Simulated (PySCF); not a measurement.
## Electronic structure of C7H6FNSi in real space

The calculation's input:

```
{"job": {"kind": "nmr", "xc": "PBE0", "basis": "pcSseg-1"}, "charge": 0, "multiplicity": 1}
N      4.253014    -0.349151     0.933470
C      3.377144    -0.159999     0.213867
C      2.310677     0.069862    -0.667607
C      1.016389     0.030123    -0.290795
C      0.586234    -0.251432     1.058246
C     -0.741229    -0.257921     1.284860
C     -1.599540     0.019112     0.155000
C     -2.925261     0.043301     0.247312
F     -3.698177     0.304361    -0.820798
Si    -0.517624     0.319857    -1.371241
H      2.589131     0.285763    -1.690454
H      1.315094    -0.445432     1.830866
H     -1.168889    -0.456574     2.255856
H     -3.518127    -0.132161     1.136095
H     -0.603228     1.688026    -1.879415
H     -0.683208    -0.698790    -2.406673
```

Command:

```sh
OMP_NUM_THREADS=1 python probes_run.py task.json out
```

Geometry: GFN2-xTB.

Method: PBE0/pcSseg-1, SCF density, gas phase, non-relativistic (PySCF 2.14.0).

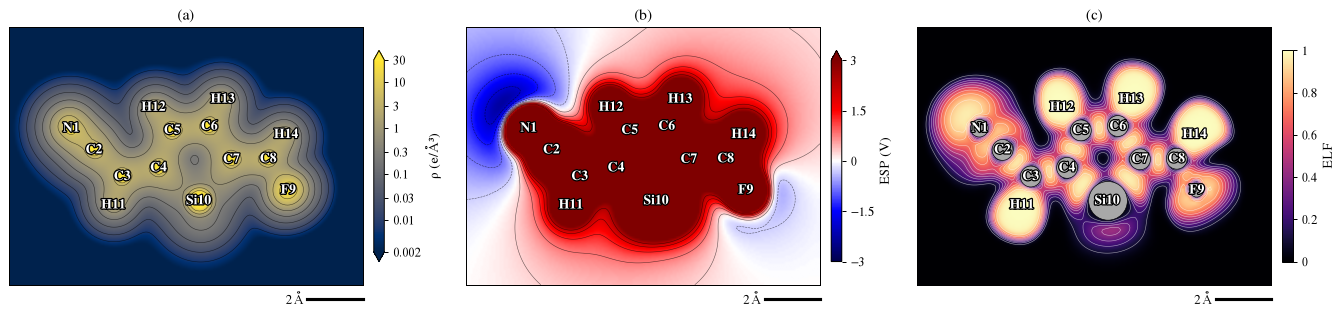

Figure 1. (a) total electron density; (b) molecular electrostatic potential; (c) electron localisation function on the plane of atoms C7, C8 and F9. Grey discs cover the atomic cores in the ELF map.

### Read the bonding off the picture.

The plane passes through N, C, F, Si and H nuclei. C–N (1.15 Å): the density is about 3.5 e/Å³ at the midpoint; the ELF peaks at about 0.85 between the atoms; a multiple bond. C–C (1.33 Å): ρ at the midpoint is about 2.3 e/Å³; the ELF peaks at about 0.95 between the atoms; a multiple bond. C–F (1.34 Å): ρ is about 2.3 e/Å³ halfway; the ELF peaks at about 0.85 between the atoms: a polar covalent bond. C–Si (1.89 Å): ρ at the midpoint is about 0.91 e/Å³; the ELF peaks at about 0.95 between the atoms (a shared electron pair). C–H (1.08 Å): the density is about 2 e/Å³ at the midpoint; the ELF climbs to about 1 towards the hydrogen, as it does in any bond to H: an ordinary covalent bond to hydrogen. The ELF also peaks beside F9 and N1, away from the bonds: lone-pair regions. In this plane, outside the dense part of the molecule, the potential is most negative (−2.3 V) near N1.

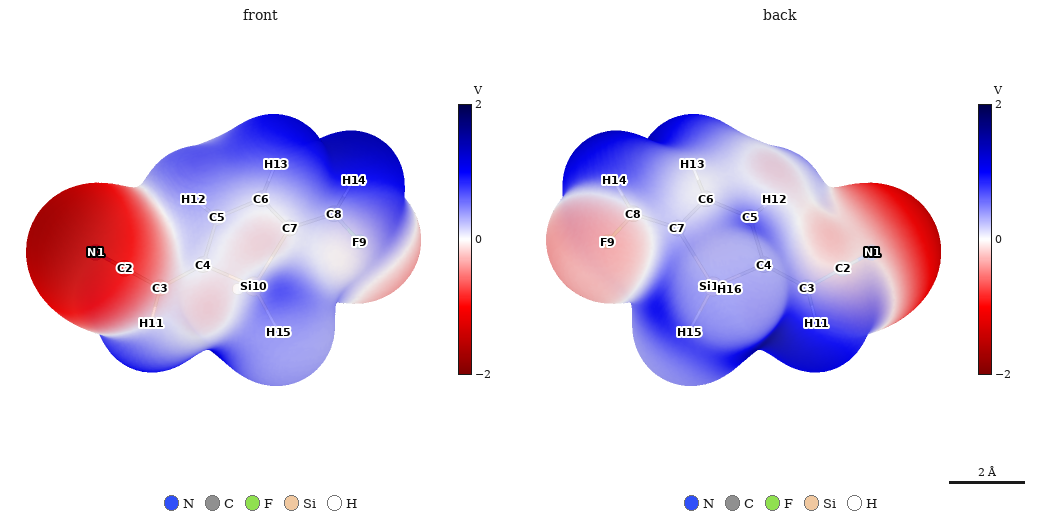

Figure 2. The electrostatic potential painted on the density surface at 0.001 e/bohr³, seen from the front and from behind; red is negative and blue positive.

### Describe the electrostatic potential map.

The most negative region (about −1.7 V) lies over N1, the most positive (about +1.4 V) over Si10. N1 is a likely acceptor of a hydrogen bond.

Cost: the PBE0/pcSseg-1 NMR shielding run behind this (16 atoms in its input) took 94 s (wall time) on one thread of Arm Neoverse N1, with a peak memory of 0.92 GiB. The host was shared with other jobs.
